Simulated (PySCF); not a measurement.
**C3HN (cyanoacetylene): an attempt with PySCF**

Wanted: the charge distribution of C3HN (cyanoacetylene).

The results are computed with PySCF 2.14.0.

## (1) Starting point

C3HN has 5 atoms, charge 0, and is taken as a singlet. As SMILES, `C#CC#N`. Geometry: embedded from SMILES.

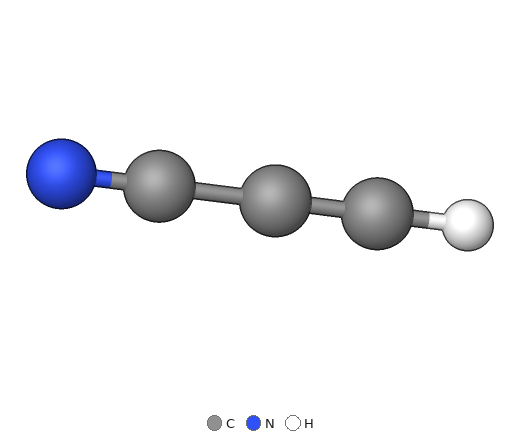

The structure, seen from a chosen angle (carbon grey, nitrogen blue, hydrogen white).

## (2) The job

The input, calc.py:

```python
# C#CC#N
import numpy
from pyscf import gto, scf, dft, lo
from rdkit import Chem
from rdkit.Chem import AllChem

rd = Chem.AddHs(Chem.MolFromSmiles('C#CC#N'))
AllChem.EmbedMolecule(rd, randomSeed=849)
AllChem.UFFOptimizeMolecule(rd)
xyz = rd.GetConformer().GetPositions()
geom = [(a.GetSymbol(), tuple(x)) for a, x in zip(rd.GetAtoms(), xyz)]
for s, x in geom:
    print('%-2s %12.6f %12.6f %12.6f' % (s, *x))

mol = gto.M(
    atom=geom,
    charge=0,
    basis='def2-svpq',
    verbose=3,
    max_memory=1860,
)

mf = dft.RKS(mol, xc='pbe0')
mf = mf.density_fit(auxbasis='aug-cc-pvtz-jkfit')
mf.disp = 'd3bjm'
mf.kernel()

e_final = mf.e_tot
print(f'total energy: {e_final:.8f} hartree')
mf.analyze()
quad = mf.quad_moment()
occ = mf.mo_coeff[:, mf.mo_occ > 0]
iaos = lo.vec_lowdin(lo.iao.iao(mol, occ), mf.get_ovlp())
c = iaos.T @ mf.get_ovlp() @ occ
pop_iao, q_iao = scf.hf.mulliken_pop(lo.iao.reference_mol(mol), (c * mf.mo_occ[mf.mo_occ > 0]) @ c.T, numpy.eye(c.shape[0]), verbose=0)
print('IAO charges', numpy.round(q_iao, 4))
```

On the command line:

```
OMP_NUM_THREADS=1 python calc.py
```

Standard output:

```text
C     -1.306942     0.038882     0.188844
C     -0.102335     0.003045     0.209725
C      1.308742    -0.038935     0.234184
N      2.465197    -0.073340     0.254230
H     -2.364662     0.070349     0.170510
pyscf.lib.exceptions.BasisNotFoundError: def2-svpq
```

Wall time 0.6 s (1 thread of Arm Neoverse V2, shared host); peak memory 0.16 GiB.

## (3) Reading the log

The program refused the input.

The telling line is `pyscf.lib.exceptions.BasisNotFoundError: def2-svpq`. What is wrong: the input text is malformed or holds a word that the program doesn't know.
